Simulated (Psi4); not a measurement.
**TPSS/cc-pVDZ run of C3H5NO (methoxyacetonitrile)**

Aim: the vertical singlet–triplet gap of C3H5NO (methoxyacetonitrile) at TPSS/cc-pVDZ, from 2 runs. 

The results are computed with Psi4 1.11.

## (1) Starting point

C3H5NO: 10 atoms, total charge 0, spin state singlet. SMILES: `COCC#N`. Geometry: relaxed at PBE0-D4/def2-TZVP. This is one conformer, not always the lowest.

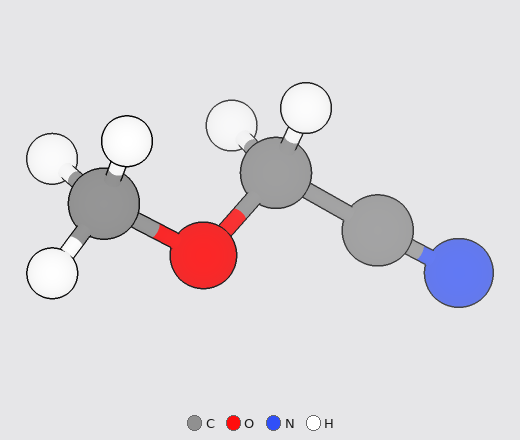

Viewed from a chosen angle; carbon grey, oxygen red, nitrogen blue, hydrogen white.

## (2) Energy and forces at TPSS/cc-pVDZ

Contents of c3h5no.in:

```
memory 1600 MB

molecule m {
  0 1
  C      0.002500    -0.162100    -1.509400
  O      0.669600    -0.111300    -0.272700
  C     -0.217300     0.116000     0.780100
  C      0.518300     0.160200     2.039200
  N      1.066300     0.200800     3.047400
  H     -0.510800     0.783800    -1.727000
  H      0.758500    -0.341100    -2.272200
  H     -0.733400    -0.976600    -1.534700
  H     -0.975100    -0.679200     0.851800
  H     -0.753400     1.070000     0.660800
  symmetry c1
  no_reorient
  no_com
}

set reference rks
set puream true
set e_convergence 1e-09
set d_convergence 1e-08
set scf_type pk
set dft_radial_points 99
set dft_spherical_points 590

result, w = gradient('tpss/cc-pVDZ', return_wfn=True)
oeprop(w, 'WIBERG_LOWDIN_INDICES', 'MAYER_INDICES', 'LOWDIN_CHARGES', title='TPSS')
print_variables()
```

Run with:

```
$ psi4 -n 1 c3h5no.in c3h5no.out
```

c3h5no.out:

```text
[...]
  Running in c1 symmetry.
[...]
  Nuclear repulsion =  157.940046966713766
[...]
  Multiplicity = 1
[...]
  Nalpha       = 19
  Nbeta        = 19
[...]
    Number of basis functions: 95
[...]
   @RKS iter   1:  -247.00758779534729   -3.27845e-01   8.00289e-03 DIIS/ADIIS
[...]
   @RKS iter  13:  -247.31102288346534   -1.47793e-12   7.30896e-10 DIIS
[...]
    Orbital Energies [Eh]
    ---------------------
    Doubly Occupied:
       1A    -18.924036     2A    -14.114840     3A    -10.099525
       4A    -10.062046     5A    -10.033556     6A     -1.003895
       7A     -0.846621     8A     -0.722349     9A     -0.631494
      10A     -0.499214    11A     -0.474308    12A     -0.467283
      13A     -0.395822    14A     -0.391643    15A     -0.318670
      16A     -0.309828    17A     -0.302199    18A     -0.299135
      19A     -0.239305
[...]
  @RKS Final Energy:  -247.31102288346534
   => Energetics <=
    Nuclear Repulsion Energy =            157.9400469667137656
    One-Electron Energy =                -647.1345219560482747
    Two-Electron Energy =                 275.5617801098948121
    DFT Exchange-Correlation Energy =     -33.6783280040256798
    Empirical Dispersion Energy =           0.0000000000000000
    VV10 Nonlocal Energy =                  0.0000000000000000
    Total Energy =                       -247.3110228834653412
[...]
 Multipole Moments:
 ------------------------------------------------------------------------------------
     Multipole            Electronic (a.u.)      Nuclear  (a.u.)        Total (a.u.)
 ------------------------------------------------------------------------------------
 L = 1.  Multiply by 2.5417464519 to convert [e a0] to [Debye]
 Dipole X            :        -24.5487083           23.4849494           -1.0637589
 Dipole Y            :         -2.0081385            1.9968736           -0.0112649
 Dipole Z            :        -44.7785765           43.4415911           -1.3369854
 Magnitude           :                                                    1.7085783
[...]
  -Total Gradient:
     Atom            X                  Y                   Z
    ------   -----------------  -----------------  -----------------
       1        0.002358698501     0.000165089210     0.004144802306
       2       -0.018150657003     0.002308900083     0.000011602631
       3        0.004981250440    -0.001076047447    -0.004028326380
       4        0.019970798819     0.001563182041     0.037546563888
       5       -0.025098895348    -0.001817168899    -0.045795859032
       6        0.004604361564    -0.007239818914     0.002207063266
       7       -0.005968192636     0.001312790195     0.005166130463
       8        0.006296673691     0.006172374119     0.000728366897
       9        0.006289543710     0.005532265067    -0.000675037949
      10        0.004713125826    -0.006923145099     0.000676287257
[...]
```

Run time: 57 s. Hardware: 1 thread of Intel Xeon 6975P-C (Granite Rapids), shared host; peak memory 0.89 GiB.

## (3) The triplet, same level

Contents of job.inp:

```
memory 1.6 GB

molecule mol {
  0 3
  C      0.00472432    -0.30632460    -2.85235261
  O      1.26536061    -0.21032652    -0.51532831
  C     -0.41063749     0.21920823     1.47417535
  C      0.97944505     0.30273413     3.85352951
  N      2.01501497     0.37945701     5.75875139
  H     -0.96527210     1.48116734    -3.26355702
  H      1.43335727    -0.64458558    -4.29383570
  H     -1.38592514    -1.84550653    -2.90016268
  H     -1.84267194    -1.28350198     1.60966871
  H     -1.42371966     2.02200695     1.24873102
  units au
  symmetry c1
}

set {
  basis                cc-pVDZ
  reference            uks
  puream               true
  e_convergence        1e-09
  d_convergence        1e-08
  scf_type             pk
  dft_radial_points    99
  dft_spherical_points 590
  maxiter              100
}

gradient("tpss")
print_variables()
```

Run with:

```
$ psi4 job.inp job.out -n 1
```

job.out, cut to the lines that bear on the results:

```text
[...]
  Running in c1 symmetry.
[...]
  Nuclear repulsion =  157.940047113627145
[...]
  Multiplicity = 3
[...]
  Nalpha       = 20
  Nbeta        = 18
[...]
    Number of basis functions: 95
[...]
   @UKS iter   1:  -246.61886042420664    6.08824e-02   9.16316e-03 DIIS/ADIIS
[...]
   @UKS iter  31:  -247.07844618586819   -1.50635e-12   2.17865e-09 DIIS
[...]
   @S^2 Observed:                2.004216533E+00
[...]
  @UKS Final Energy:  -247.07844618586819
   => Energetics <=
    Nuclear Repulsion Energy =            157.9400471136271449
    One-Electron Energy =                -646.5992057390651553
    Two-Electron Energy =                 275.2157761800615390
    DFT Exchange-Correlation Energy =     -33.6350637404917236
    Empirical Dispersion Energy =           0.0000000000000000
    VV10 Nonlocal Energy =                  0.0000000000000000
    Total Energy =                       -247.0784461858681880
[...]
 Multipole Moments:
 ------------------------------------------------------------------------------------
     Multipole            Electronic (a.u.)      Nuclear  (a.u.)        Total (a.u.)
 ------------------------------------------------------------------------------------
 L = 1.  Multiply by 2.5417464519 to convert [e a0] to [Debye]
 Dipole X            :          2.7093308           -3.8613703           -1.1520395
 Dipole Y            :          0.2110888           -0.2842285           -0.0731396
 Dipole Z            :          5.0728055           -7.0790636           -2.0062581
 Magnitude           :                                                    2.3146524
[...]
  -Total Gradient:
     Atom            X                  Y                   Z
    ------   -----------------  -----------------  -----------------
       1        0.001103647328     0.004838415597     0.045477284841
       2       -0.022744292748     0.006387377141     0.032117210214
       3       -0.018596127555    -0.010792039251    -0.120628843457
       4        0.106460399569     0.008032624562     0.197240349641
       5       -0.086501754694    -0.008155992299    -0.175150047384
       6        0.004309603279    -0.006957071430    -0.003012471756
       7       -0.005197279592     0.001123268782     0.004325275789
       8        0.005800008569     0.004868826574    -0.004317456480
       9        0.009296992024     0.013087486365     0.010572301852
      10        0.006064685083    -0.012434052399     0.013360846501
[...]
```

Run time: 2.7 min. Hardware: 1 thread of Intel Xeon 6975P-C (Granite Rapids), shared host; peak memory 0.89 GiB.

## (4) Outcome

At TPSS/cc-pVDZ:

```
                                        quantity          value
                           singlet: total energy  -247.31102 Eh
                          singlet: dipole moment         4.34 D
                            singlet: HOMO energy       -6.51 eV
                            singlet: LUMO energy       -0.46 eV
                          singlet: HOMO–LUMO gap        6.05 eV
               singlet: largest force on an atom     2.687 eV/Å
                           triplet: total energy  -247.07845 Eh
                          triplet: dipole moment         5.88 D
     triplet: HOMO energy (highest over α and β)       -0.75 eV
                                   triplet: ⟨S²⟩          2.004
               triplet: largest force on an atom    11.533 eV/Å
vertical energy of the triplet above the singlet       6.329 eV
```

In words: At this shape the triplet lies 6.33 eV (146 kcal/mol) above the singlet. The largest force (singlet) is 2.69 eV/Å: the shape isn't a stationary point for this species at this level.
